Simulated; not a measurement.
# Calculations on CH6OSi

Part 1: Relaxation

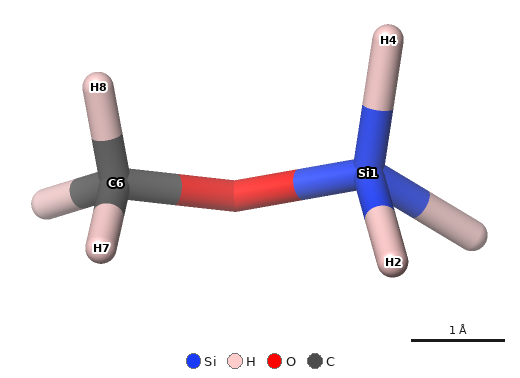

This is the input geometry for a relaxation of CH$_{6}$OSi. The picture is a stick view, seen face on.

The run was meant to prepare an end point of a later path (reaction) calculation, from a guessed geometry; whether the relaxed structure still is that end point isn't judged here.

These are results of RKS PBE/cc-pVDZ, not measurements.

Input file:
```yaml
crystal:
  periodic: [false, false, false]
  atoms:
    - { symbol: Si, position_ang: [0.159812, -0.050631, 0.139471] }
    - { symbol: H, position_ang: [0.634513, 0.10404, 1.51251] }
    - { symbol: H, position_ang: [1.57117, 0.161832, -0.160882] }
    - { symbol: H, position_ang: [-0.790039, 1.023985, -0.322036] }
    - { symbol: O, position_ang: [-0.337699, -1.614834, -0.283424] }
    - { symbol: C, position_ang: [-1.483132, -2.251867, 0.272615] }
    - { symbol: H, position_ang: [-1.393442, -2.372658, 1.377549] }
    - { symbol: H, position_ang: [-2.425132, -1.697465, 0.060136] }
    - { symbol: H, position_ang: [-1.562251, -3.258602, -0.18134] }
basis:
  gaussian: { orbitals: cc-pVDZ }
hamiltonian:
  xc: pbe
relax:
  f_tol: 0.03
  max_steps: 50
```

Command:
```bash
dft run input.yaml --threads 1 --pin off --max-ram 2048MiB --backend cpu --events-out ev --progress --plain --runs-dir out
```

Question: Predict the outcome.

Answer: The atom that moves furthest after the best rigid fit is H3 (0.35 Å). Largest moves by element: H 0.35 Å, O 0.11 Å, Si 0.10 Å, C 0.05 Å. Among the contacts that change: Si1–H2 1.461 → 1.515 Å, Si1–H3 1.459 → 1.503 Å, Si1–O5 1.695 → 1.703 Å, Si1–H4 1.507 → 1.515 Å. Bond angles that change, for instance: H2–Si1–H3 82.2° → 110.6°, H2–Si1–H4 114.7° → 108.1°, H3–Si1–O5 111.5° → 105.1°. After 5 geometry steps the energy has fallen by 49.4 kJ/mol. The largest force component goes from 1.6 to 0.019 eV/Å.

Final geometry:

```xyz
9

Si    0.2316   -0.0785    0.2033
H     0.4154    0.0339    1.7025
H     1.5340    0.1583   -0.5078
H    -0.8010    0.9443   -0.2227
O    -0.2385   -1.6533   -0.2438
C    -1.4445   -2.2132    0.2710
H    -1.4257   -2.3022    1.3824
H    -2.3420   -1.6155   -0.0139
H    -1.5556   -3.2301   -0.1563
```

The end point in the same view:

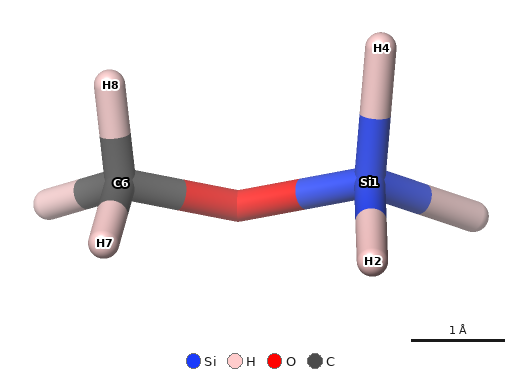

Part 2: Relaxation

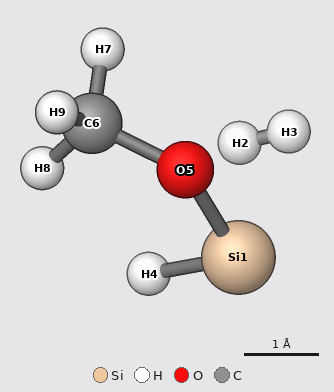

This is the input geometry for a relaxation of CH6OSi. Style: ball-and-stick. Shown from a free direction.

The run was meant to prepare an end point of a later path (reaction) calculation, from a guessed geometry; whether the relaxed structure still is that end point isn't judged here.

Method: RKS PBE/cc-pVDZ.

The input:
```yaml
crystal:
  periodic: [false, false, false]
  atoms:
    - { symbol: Si, position_ang: [-0.065104, -0.108815, -1.066256] }
    - { symbol: H, position_ang: [0.922892, 0.290688, 1.372348] }
    - { symbol: H, position_ang: [1.538037, 0.087925, 1.047427] }
    - { symbol: H, position_ang: [-1.055784, 0.601037, -0.059082] }
    - { symbol: O, position_ang: [-0.521783, -1.717533, -0.73478] }
    - { symbol: C, position_ang: [-1.434116, -2.176018, 0.262567] }
    - { symbol: H, position_ang: [-0.861553, -2.543924, 1.148784] }
    - { symbol: H, position_ang: [-2.125931, -1.362421, 0.595308] }
    - { symbol: H, position_ang: [-2.022858, -3.02714, -0.151716] }
basis:
  gaussian: { orbitals: cc-pVDZ }
hamiltonian:
  xc: pbe
relax:
  f_tol: 0.03
  max_steps: 50
```

Launched with:
```bash
dft run input.yaml --threads 1 --pin off --max-ram 2048MiB --backend cpu --events-out ev --progress --plain --runs-dir out
```

Where does the relaxation end?

Answer. The atom that moves furthest after the best rigid fit is H7 (0.26 Å). Largest moves by element: H 0.26 Å, Si 0.15 Å, O 0.14 Å, C 0.04 Å. Some distances before and after: H2–H3 0.725 → 0.780 Å, C6–H7 1.117 → 1.112 Å. The energy falls by 5.76 kJ/mol in 10 accepted moves (11 points after the start). The largest force component goes from 1.6 to 0.017 eV/Å. The line search rejected the trial step at point 6 of the run, counted from 0. The forces were under the threshold at step 7 (counted from 0), but the run went on from there.

History of the run:

```
step  E − E(0), kJ/mol  largest force component, eV/Å      note
   0              0.00                         1.6156          
   1             -4.89                         0.0637          
   2             -5.37                         0.0410          
   3             -5.40                         0.1704          
   4             -5.45                         0.1231          
   5             -5.60                         0.0324          
   6             -5.58                         0.0536  rejected
   7             -5.64                         0.0090          
   8             -5.71                         0.0454          
   9             -5.74                         0.0514          
  10             -5.75                         0.0314          
  11             -5.76                         0.0167
```

The structure at the end:

```xyz
9

Si    0.0290   -0.1560   -0.9630
H     0.9246    0.4150    1.3764
H     1.4969    0.2307    0.8797
H    -1.0353    0.5744   -0.0536
O    -0.4412   -1.7581   -0.6262
C    -1.4508   -2.2130    0.2717
H    -0.9765   -2.7766    1.1049
H    -2.0407   -1.3674    0.6930
H    -2.1322   -2.9052   -0.2683
```

The end point in the same view:

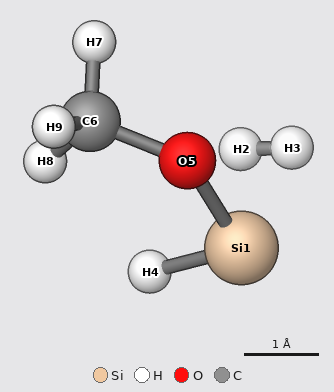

Limits of the set-up: the start holds two separate molecules, 2.5 Å apart at their closest, whose relative position is a soft coordinate and is computed without a dispersion correction.

Part 3: Path

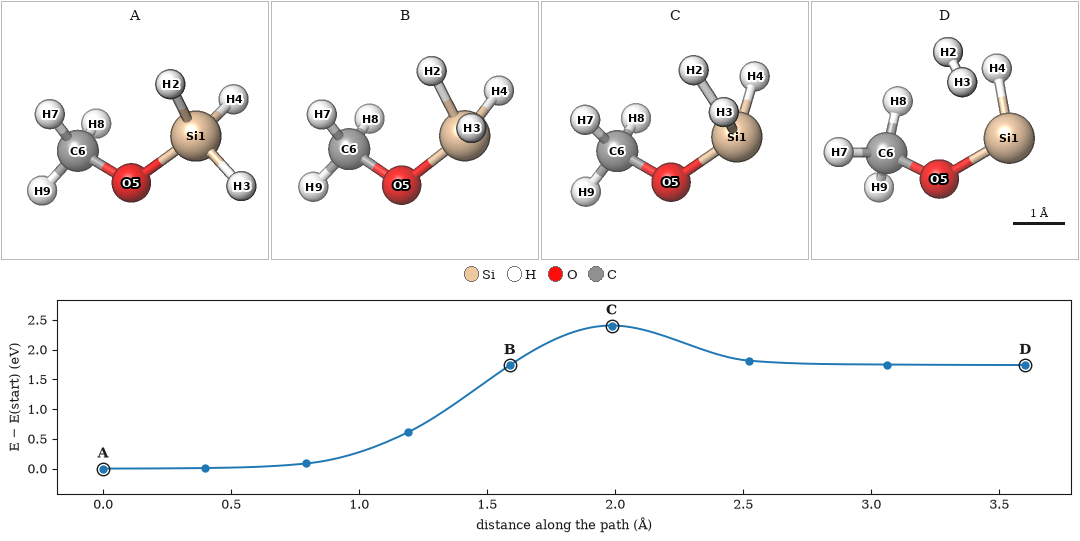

A nudged-elastic-band calculation for CH$_{6}$OSi. Images are numbered from 0 (start) to 8 (end). Frames A to D are images 0, 4, 5, 8. Style: ball-and-stick. Shown at a tilt.

Computed with an electronic-structure code, RKS PBE/cc-pVDZ. Settings: 7 movable images; climbing image; force threshold 0.05 eV/Å; iteration limit 60; starting path through a guess of the saddle point.

> Describe the mechanism and the energy profile.

Breaking: Si1–H2 (1.51 → 1.72 at the top → 2.57 Å), Si1–H3 (1.50 → 1.54 at the top → 2.39 Å). Forming: H2–H3 (2.48 → 1.26 at the top → 0.78 Å). Forward barrier 2.41 eV, backward barrier 0.66 eV, with image 5 at the top; the reaction energy is +1.74 eV. The band converged in 17 iterations, with a climbing image at the top.

Wall time of the runs: PBE/cc-pVDZ relaxation (2 runs, 9 atoms), 10 to 19 s each; PBE/cc-pVDZ vibrational analysis, 52 s; PBE/cc-pVDZ path search (9 atoms), 2.8 min. They ran on one thread of AMD EPYC 7R43 (Zen 3). Each time covers all that its run computed. The hosts were shared, and the program was a development build.
